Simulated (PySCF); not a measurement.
# Excited-state calculation, with input and output: C4H8AlBF2

The run: excited-state calculation of C4H8AlBF2. Method and program: TDA PBE0/def2-SVPD, vertical, gas phase, core orbitals frozen in the response (PySCF 2.14.0).

The geometry comes from this level: GFN2-xTB. It belongs to a series of runs on one base structure; here: PBE0/def2-SVPD; 12 states, TDA.

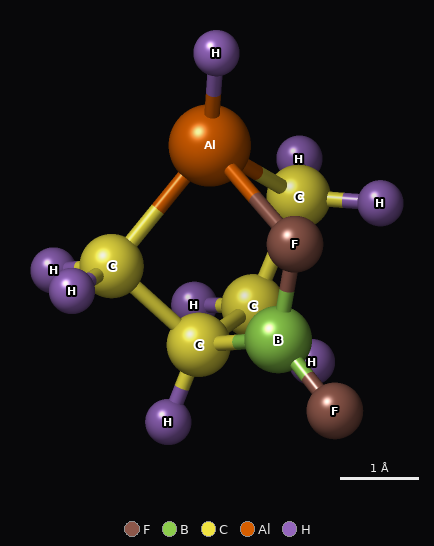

Figure 1. The input geometry (ball-and-stick view, seen at a tilt). Sticks mark near contacts.

Input
```
{"job": {"kind": "uv", "xc": "PBE0", "basis": "def2-SVPD", "nstates": 12, "ntriplets": 5, "tda": true}, "charge": 0, "multiplicity": 1}
F     -0.167887     0.543221     1.926196
B     -1.217305     0.160258     1.159966
F     -2.257264    -0.217670     1.857842
C     -0.968341     0.197428    -0.378343
C     -0.122830    -1.061266    -0.763938
C      1.197731    -1.135099     0.037998
Al     1.411321     0.812412     0.528426
C     -0.087749     1.453832    -0.661896
H     -1.877750     0.185573    -0.988063
H      0.104845    -0.964442    -1.826995
H     -0.731513    -1.960341    -0.634037
H      1.046381    -1.776687     0.920006
H      1.943313    -1.661720    -0.565915
H      2.300946     1.561718     1.521088
H      0.072147     1.516286    -1.745392
H     -0.653644     2.355443    -0.398354
```

The first line tells a small driver script what to run in PySCF; the rest is the geometry in Å.

Launched with:
```bash
OMP_NUM_THREADS=1 python <driver script> task.json out
```

Output
```
coarse grid: 14192 points
cycle   1  E = -623.2717712417  dE =  8.431e-01  |g| = 6.560e-01  |ddm| = 5.959e+00
cycle   2  E = -623.2135940812  dE =  5.818e-02  |g| = 8.513e-01  |ddm| = 1.894e+00
cycle   3  E = -623.3677155532  dE = -1.541e-01  |g| = 4.723e-02  |ddm| = 1.009e+00
cycle   4  E = -623.3681424891  dE = -4.269e-04  |g| = 2.001e-02  |ddm| = 1.404e-01
cycle   5  E = -623.3682134132  dE = -7.092e-05  |g| = 7.740e-03  |ddm| = 3.358e-02
cycle   6  E = -623.3682247454  dE = -1.133e-05  |g| = 1.455e-03  |ddm| = 1.218e-02
cycle   7  E = -623.3682252019  dE = -4.566e-07  |g| = 3.545e-04  |ddm| = 2.910e-03
final grid: 134120 points
cycle   8  E = -623.4543110801  dE = -6.006e-05  |g| = 7.476e-03  |ddm| = 1.447e-01
cycle   9  E = -623.4543001036  dE =  1.098e-05  |g| = 9.814e-03  |ddm| = 2.335e-02
cycle  10  E = -623.4543259907  dE = -2.589e-05  |g| = 6.177e-04  |ddm| = 1.345e-02
cycle  11  E = -623.4543260589  dE = -6.822e-08  |g| = 2.608e-04  |ddm| = 1.696e-03
cycle  12  E = -623.4543260695  dE = -1.062e-08  |g| = 6.771e-05  |ddm| = 3.019e-04
cycle  13  E = -623.4543260703  dE = -8.085e-10  |g| = 1.463e-05  |ddm| = 1.455e-04
```

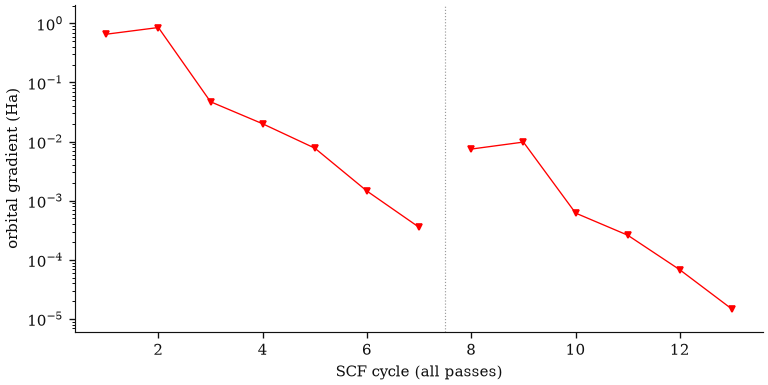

Figure 2. Convergence of the self-consistent field: orbital gradient against the SCF cycle. The dotted line marks the change from a coarse to the final integration grid. The first 7 cycles use a coarse grid, the final grid takes over at cycle 8, and the field converges after 13 cycles in all.

```
converged SCF energy = -623.4543260703

Static polarisability (au): isotropic 82.615, principal 76.239 81.475 90.131

Singlet excitations
state   eV       nm        f      main configurations
  1   5.4365    228.1   0.00676   H->L 0.98
  2   5.5566    223.1   0.00720   H->L+1 0.98
  3   6.1472    201.7   0.01447   H-1->L 0.89
  4   6.2245    199.2   0.01532   H-1->L+1 0.80, H->L+2 0.16
  5   6.3413    195.5   0.01400   H->L+2 0.74, H-1->L+1 0.14, H-1->L 0.09
  6   6.9332    178.8   0.04192   H->L+3 0.67, H-1->L+2 0.27
  7   7.0328    176.3   0.06298   H-1->L+2 0.69, H->L+3 0.28
  8   7.1741    172.8   0.01650   H->L+4 0.83
  9   7.2309    171.5   0.01319   H-2->L 0.79
 10   7.3933    167.7   0.00839   H->L+5 0.72, H-1->L+3 0.20
 11   7.5564    164.1   0.08727   H-1->L+3 0.53, H->L+5 0.18, H->L+4 0.09
 12   7.6407    162.3   0.02445   H-2->L+1 0.82

Triplet excitations (Tamm-Dancoff, eV): 5.1027 5.3532 5.6171 6.0513 6.1914
```

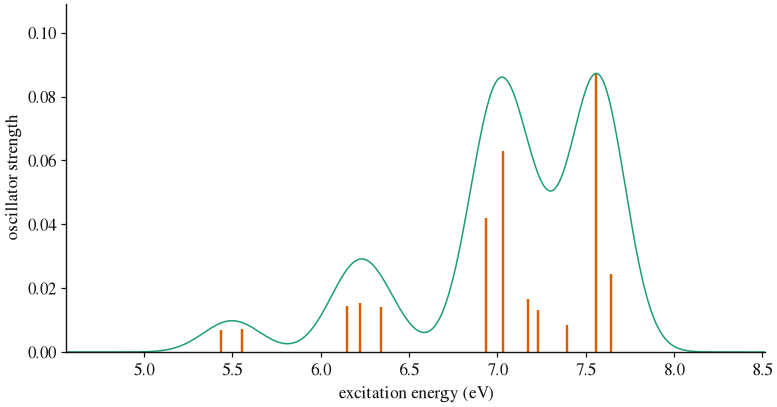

Figure 3. Computed excitations as sticks (degenerate states added up, dark ones marked on the axis), with a Gaussian envelope of 0.35 eV full width at half maximum, scaled to the tallest. Of the 12 states the lowest lies at 5.44 eV (f = 0.007); the strongest line is at 7.56 eV, or 164 nm (f = 0.087).

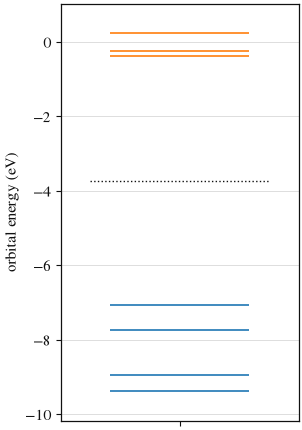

Figure 4. Orbital energies near the frontier; the dotted line parts filled from empty levels, and levels within 0.02 eV of each other stand side by side. Highest filled −7.07 eV, lowest empty −0.38 eV, 6.69 eV apart.

Results in brief

```csv
quantity,value
outcome,converged
total energy,−623.454326 hartree
HOMO,−7.07 eV
LUMO,−0.38 eV
dipole moment,1.20 D
mean polarisability,82.61 a.u.
lowest singlet excitation,5.44 eV
hardware,"1 CPU thread, shared host"
wall time,49 s
peak memory,0.94 GiB
```

Notes

Settings chosen away from the usual ones: PBE0/def2-SVPD; 12 states, TDA.

Hardware: one thread of Arm Neoverse V1. The machine was shared with other jobs.
